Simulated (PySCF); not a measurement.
# One shape, several levels: C4H5NO2 (methyl cyanoacetate)

We compute a comparison of 6 runs (HF/3-21G, HF/def2-SVP, wB97X/6-31G, B3LYP/6-31G*, PBE/cc-pVDZ, CCSD(T)/STO-3G) of C4H5NO2 (methyl cyanoacetate). Input form: a Python script.

The results are computed with PySCF 2.14.0.

### Step 1. The molecule

The species is C4H5NO2 (12 atoms), meant as a singlet with charge 0. SMILES: `COC(=O)CC#N`. The coordinates come from a GFN2-xTB relaxation. This is one conformer, not always the lowest.

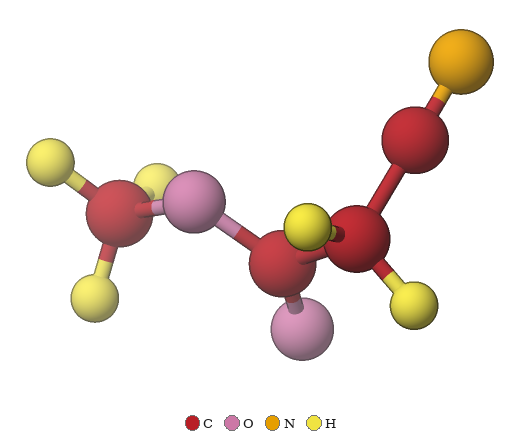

The structure, seen from a chosen angle (carbon red, oxygen pink, nitrogen amber, hydrogen yellow).

### Step 2. Energy and gradient at HF/3-21G (run 1)

File mol.xyz:

```xyz
12

C     -0.076430    -2.049140     0.254440
O      0.453760    -0.747510     0.028880
C     -0.402030     0.170920    -0.410580
O     -1.558190    -0.025660    -0.655990
C      0.294680     1.523070    -0.551840
C      0.406160     2.117400     0.756830
N      0.489560     2.576860     1.798810
H     -0.556620    -2.423360    -0.651610
H      0.767340    -2.675660     0.530580
H     -0.812480    -2.020430     1.059710
H     -0.301970     2.171990    -1.196140
H      1.296220     1.381530    -0.963080
```

File run.py:

```python
import pyscf.grad
from pyscf import gto, scf

molecule = gto.M(
    atom='mol.xyz',
    max_memory=1860,
    basis='3-21g',
    verbose=3,
    spin=0,
)

hf = scf.RHF(molecule)
hf.conv_tol = 1e-10
hf.kernel()
if not hf.converged:
    hf = hf.newton().run(hf.mo_coeff, hf.mo_occ)

energy = hf.e_tot
print('Final energy', energy)
grad = hf.Gradients().kernel()
hf.analyze()
```

Command:

```sh
$ OMP_NUM_THREADS=1 python run.py
```

The program printed:

```text
converged SCF energy = -356.552634368063
[... 10 lines left out ...]
MO #1   energy= -20.5262165777145  occ= 2
[... 8 lines left out ...]
MO #10  energy= -1.26197327934788  occ= 2
[... 8 lines left out ...]
MO #19  energy= -0.603024329949056 occ= 2
[... 8 lines left out ...]
MO #28  energy= 0.206427394952228  occ= 0
[... 8 lines left out ...]
MO #37  energy= 0.448991626568778  occ= 0
[... 8 lines left out ...]
MO #46  energy= 0.998052474092702  occ= 0
[... 8 lines left out ...]
MO #55  energy= 1.29483620537238   occ= 0
[... 8 lines left out ...]
MO #64  energy= 1.89289293967392   occ= 0
[... 8 lines left out ...]
MO #73  energy= 3.6543786377651    occ= 0
[... 13 lines left out ...]
Dipole moment(X, Y, Z, Debye):  1.20490, -2.30923, -2.63608
```

Wall time 3.3 s (1 thread of Intel Xeon at 2.70GHz, shared host); peak memory 0.15 GiB.

### Step 3. Energy and forces at HF/def2-SVP (run 2)

File input.py:

```python
import pyscf.grad
from pyscf import gto

mol = gto.M(
    atom='''
C     -0.144432    -3.872313     0.480822
O      0.857482    -1.412589     0.054575
C     -0.759727     0.322992    -0.775884
O     -2.944552    -0.048490    -1.239641
C      0.556864     2.878185    -1.042826
C      0.767531     4.001306     1.430201
N      0.925134     4.869560     3.399258
H     -1.051859    -4.579487    -1.231364
H      1.450062    -5.056265     1.002651
H     -1.535365    -3.818059     2.002562
H     -0.570641     4.104466    -2.260377
H      2.449501     2.610713    -1.819957
''',
    max_memory=1860,
    unit='bohr',
    verbose=3,
    spin=0,
    basis='def2-svp',
)

myscf = mol.RHF()
myscf.conv_tol = 1e-10
myscf.kernel()
if not myscf.converged:
    myscf = myscf.newton().run(myscf.mo_coeff, myscf.mo_occ)

e_final = myscf.e_tot
print('E = %.10f Eh' % e_final)
grad = myscf.Gradients().kernel()
myscf.analyze()
```

Command:

```sh
$ OMP_NUM_THREADS=1 python input.py
```

The program printed:

```text
converged SCF energy = -358.281705159437
[... 12 lines left out ...]
MO #3   energy= -15.5826470097349  occ= 2
[... 14 lines left out ...]
MO #18  energy= -0.647188144535447 occ= 2
[... 14 lines left out ...]
MO #33  energy= 0.255397421925309  occ= 0
[... 14 lines left out ...]
MO #48  energy= 0.797311511184982  occ= 0
[... 14 lines left out ...]
MO #63  energy= 1.13958571171901   occ= 0
[... 14 lines left out ...]
MO #78  energy= 1.80364560484243   occ= 0
[... 14 lines left out ...]
MO #93  energy= 2.29529513079663   occ= 0
[... 14 lines left out ...]
MO #108 energy= 3.06582274082863   occ= 0
[... 14 lines left out ...]
MO #123 energy= 4.07502587605262   occ= 0
[... 13 lines left out ...]
Dipole moment(X, Y, Z, Debye):  1.42390, -2.34398, -2.72766
```

Run time: 22 s. Hardware: 1 thread of Intel Xeon at 2.70GHz, shared host; peak memory 0.34 GiB.

Run 3 isn't shown in full; the table further down has it.

### Step 4. Energy and gradient at B3LYP/6-31G(d) (spherical functions) (run 4)

File input.py:

```python
from pyscf import gto, dft

system = gto.Mole()
system.atom = '''
C     -0.144432    -3.872313     0.480822
O      0.857482    -1.412589     0.054575
C     -0.759727     0.322992    -0.775884
O     -2.944552    -0.048490    -1.239641
C      0.556864     2.878185    -1.042826
C      0.767531     4.001306     1.430201
N      0.925134     4.869560     3.399258
H     -1.051859    -4.579487    -1.231364
H      1.450062    -5.056265     1.002651
H     -1.535365    -3.818059     2.002562
H     -0.570641     4.104466    -2.260377
H      2.449501     2.610713    -1.819957
'''
system.unit = 'bohr'
system.max_memory = 1860
system.spin = 0
system.basis = '6-31g*'
system.verbose = 4
system.build()

mf = dft.RKS(system)
mf.xc = 'b3lyp'
mf.grids.level = 5
mf.conv_tol = 1e-10
mf.kernel()
if not mf.converged:
    mf = mf.newton().run(mf.mo_coeff, mf.mo_occ)

e_final = mf.e_tot
print('E = %.10f Eh' % e_final)
grad = mf.nuc_grad_method().kernel()
dip = mf.dip_moment()
pop, q = mf.mulliken_pop()
```

Command:

```sh
$ OMP_NUM_THREADS=1 python input.py
```

The program printed:

```text
PySCF version 2.14.0

[... 84 lines left out ...]
converged SCF energy = -360.60900959079
[... 13 lines left out ...]
Dipole moment(X, Y, Z, Debye):  1.23023, -2.42082, -2.56549
[... 121 lines left out ...]
charge of   11H =      0.22123
```

Wall time 62 s (1 thread of Intel Xeon at 2.70GHz, shared host); peak memory 1.1 GiB.

Run 5 isn't shown in full; the table further down has it.

### Step 5. The energy at CCSD(T)/STO-3G (run 6)

File job.py:

```python
from pyscf import gto, cc

mol = gto.M(
    atom=[
    ('C', (-0.076430, -2.049140, 0.254440)),
    ('O', (0.453760, -0.747510, 0.028880)),
    ('C', (-0.402030, 0.170920, -0.410580)),
    ('O', (-1.558190, -0.025660, -0.655990)),
    ('C', (0.294680, 1.523070, -0.551840)),
    ('C', (0.406160, 2.117400, 0.756830)),
    ('N', (0.489560, 2.576860, 1.798810)),
    ('H', (-0.556620, -2.423360, -0.651610)),
    ('H', (0.767340, -2.675660, 0.530580)),
    ('H', (-0.812480, -2.020430, 1.059710)),
    ('H', (-0.301970, 2.171990, -1.196140)),
    ('H', (1.296220, 1.381530, -0.963080)),
],
    spin=0,
    verbose=4,
    max_memory=1860,
    charge=0,
    basis='sto-3g',
)

calc0 = mol.RHF()
calc0.conv_tol = 1e-10
calc0.kernel()
if not calc0.converged:
    calc0 = calc0.newton().run(calc0.mo_coeff, calc0.mo_occ)

mycc = cc.CCSD(calc0, frozen=7)
mycc.kernel()
e_t = mycc.ccsd_t()
energy = mycc.e_tot + e_t
print('E = %.10f Eh' % energy)
calc0.analyze()
```

Command:

```sh
$ OMP_NUM_THREADS=1 python job.py
```

The program printed:

```text
PySCF version 2.14.0

[... 72 lines left out ...]
converged SCF energy = -353.923239484754
[... 33 lines left out ...]
Two-electron Energy =                  405.052792822239894
[... 7 lines left out ...]
MO #4   energy= -11.2064815807703  occ= 2
[... 5 lines left out ...]
MO #10  energy= -1.1844466855699   occ= 2
[... 5 lines left out ...]
MO #16  energy= -0.630638492121928 occ= 2
[... 5 lines left out ...]
MO #22  energy= -0.456841467285794 occ= 2
[... 5 lines left out ...]
MO #28  energy= 0.356434992330548  occ= 0
[... 5 lines left out ...]
MO #34  energy= 0.673368217376549  occ= 0
[... 5 lines left out ...]
MO #40  energy= 1.36786987903898   occ= 0
[... 55 lines left out ...]
Dipole moment(X, Y, Z, Debye):  0.66454, -1.83375, -2.25598
```

Run time: 2.5 s. Hardware: 1 thread of Intel Xeon at 2.70GHz, shared host; peak memory 0.14 GiB.

### Step 6. Overview of the runs

```
run                               level  integration grid      task  energy (Eh)  dipole moment (D) of the reference  HOMO energy (eV)  LUMO energy (eV)  wall time
  1                            HF/3-21G                 –  gradient  -356.552634                                3.71            -12.22              4.14      3.3 s
  2                         HF/def2-SVP                 –  gradient  -358.281705                                3.87            -12.53              3.81       22 s
  3                         wB97X/6-31G                 5  gradient  -360.392949                                3.78            -10.92              1.89       56 s
  4  B3LYP/6-31G* (spherical functions)                 5  gradient  -360.609010                                3.74             -7.99             -0.45       62 s
  5                         PBE/cc-pVDZ                 5  gradient  -360.220591                                3.63             -6.60             -1.31       77 s
  6                      CCSD(T)/STO-3G                 –    energy  -354.385014                                2.98             -9.72              7.72      2.5 s
```

### Step 7. Outcome

```
                                          quantity          value
                               run 6: total energy  -354.38501 Eh
       run 6: dipole moment (Hartree–Fock density)         2.98 D
        run 6: HOMO energy (Hartree–Fock orbitals)       -9.72 eV
        run 6: LUMO energy (Hartree–Fock orbitals)        7.72 eV
      run 6: HOMO–LUMO gap (Hartree–Fock orbitals)       17.44 eV
run 6: correlation energy (7 core orbitals frozen)     -461.8 mEh
                             run 6: (T) correction      -9.84 mEh
                              run 6: T1 diagnostic          0.011
```

Over runs 1, 2, 3, 4, 5 the dipole moment (its size) runs from 3.63 D (PBE/cc-pVDZ) to 3.87 D (HF/def2-SVP). The two ends differ in method and basis. Over runs 1, 2, 3, 4, 5 the HOMO–LUMO gap runs from 5.29 eV (PBE/cc-pVDZ) to 16.35 eV (HF/3-21G). Totals of different functionals can't be ranked against each other. In run 6 the basis is minimal, so the values are rough. All runs together took 3.7 min, the longest 77 s.
